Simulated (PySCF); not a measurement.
Coordinates of SiI₄, singlet (Å):

```xyz
5

Si     0.0000     0.0000     0.0000
I      1.4099    -1.4099    -1.4099
I      1.4099     1.4099     1.4099
I     -1.4099     1.4099    -1.4099
I     -1.4099    -1.4099     1.4099
```

Unscaled harmonic wavenumbers and double-harmonic intensities, PBE0/def2-SVP (ECP) in PySCF 2.14.0, isolated molecule. The structure is the lowest point that the starts tried gave, with the shape that electron-pair counting expects. Degenerate modes count as one line, with their intensities summed. Lorentzian lines of 5 cm⁻¹ full width. Close modes add up in the curve.

Which lines are the most intense, and is the structure a minimum?

The most intense lines (point group Td) lie at 413.3 cm⁻¹ (341.5 km/mol, t2). It has no imaginary mode, so it is a minimum.

```tsv
cm⁻¹	km/mol	symmetry
58.4	0.0	e (×2)
91.9	1.0	t2 (×3)
170.6	0.0	a1
413.3	341.5	t2 (×3)
```

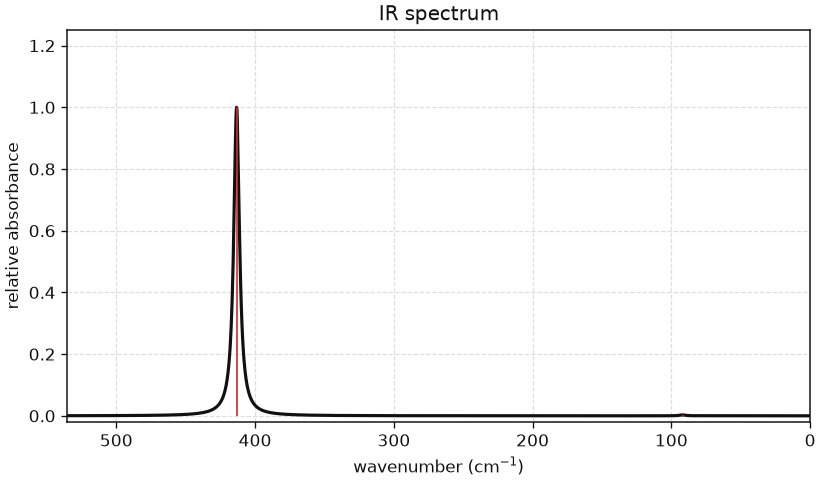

Note: double-zeta basis on some or all atoms.

One of the runs behind this, made with PySCF (5 atoms in its input), needed 43 s on 4 threads of Arm Neoverse V1. The host was shared with other jobs, which can slow a run.
